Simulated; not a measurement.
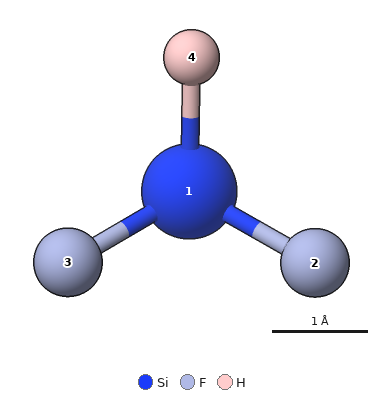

**Figure 1.** The structure (ball-and-stick view, seen on its broad side; atoms are numbered from 1 in the order of the input).

Single-point calculation of SiHF₂

The run: single-point calculation of SiHF₂, multiplicity 2. Method and program: RPA (PBE)/def2-SVP, UKS.

The geometry was optimised with PBE0/def2-SVP.

The input
```yaml
crystal:
  periodic: [false, false, false]
  atoms:
    - {symbol: Si, position_ang: [-0.171686, 0.431476, -0.187613]}
    - {symbol: F, position_ang: [-1.505488, 0.135224, -1.054930]}
    - {symbol: F, position_ang: [0.923944, 1.057687, -1.200771]}
    - {symbol: H, position_ang: [-0.508370, 1.479413, 0.832214]}
basis:
  gaussian: {orbitals: def2-SVP}
magnetization: {spin_polarized: true, initial_magnetization: 1}
hamiltonian: {xc: {name: PBE}}
correlation: {method: rpa, frozen_orbitals: {F: 1, H: 0, Si: 5}}
```

Hardware: 1 thread of Arm Neoverse V2, 24 GiB of memory available, shared host.

Run as:
```bash
dft run job.yaml --threads 1 --pin off --max-ram 3480MiB --events-out events.jsonl --progress --plain --runs-dir runs
```

Log
```
Functional definition: PBE
  name "PBE"
  parameter kappa = 0.804
  parameter beta = 0.06672455060314922
  exchange = pbe_x(kappa = kappa, mu = beta*pi^2/3)
  correlation = pbe_c(beta = beta)
474 factors; integrals over basis functions are off by at most 1.2e-3 eV
mean field evaluation 1: about -13310.2573 eV, gradient 2.9e1 eV
mean field evaluation 2: about -13310.2580 eV, gradient 2.9e1 eV
mean field evaluation 4: about -13312.8998 eV, gradient 3.2e0 eV
mean field evaluation 8: about -13312.9736 eV, gradient 3.1e-2 eV
mean field evaluation 16: about -13312.9736 eV, gradient 1.1e-5 eV
mean field -13312.97356309 eV, -489.2427545861 hartree, gradient 2.4e-6 eV, S^2 0.751433; 0 other end points of the search recorded, 0 dependent functions left out
7 core orbitals not correlated: weight in the atoms' cores, before any rotation towards them, 1.000 or more for the frozen orbitals, at most 0.000 for the correlated occupied ones
reference -13283.80562634 eV, -488.1708526811 hartree; 10, 9 occupied and 34, 35 virtual orbitals, 474 factors
Total energy: -13302.48728202 eV, -488.8573908646 hartree
```

Summary

```json
{"quantity": "outcome", "value": "converged"}
{"quantity": "total energy", "value": "−488.857391 hartree"}
{"quantity": "SCF energy", "value": "−489.242756 hartree"}
{"quantity": "correlation energy", "value": "−0.686538 hartree"}
{"quantity": "basis functions", "value": "51"}
{"quantity": "⟨S²⟩", "value": "0.751"}
{"quantity": "SCF solution under orbital rotations", "value": "stable"}
{"quantity": "wall time", "value": "1.2 s"}
{"quantity": "peak memory", "value": "0.11 GiB"}
```
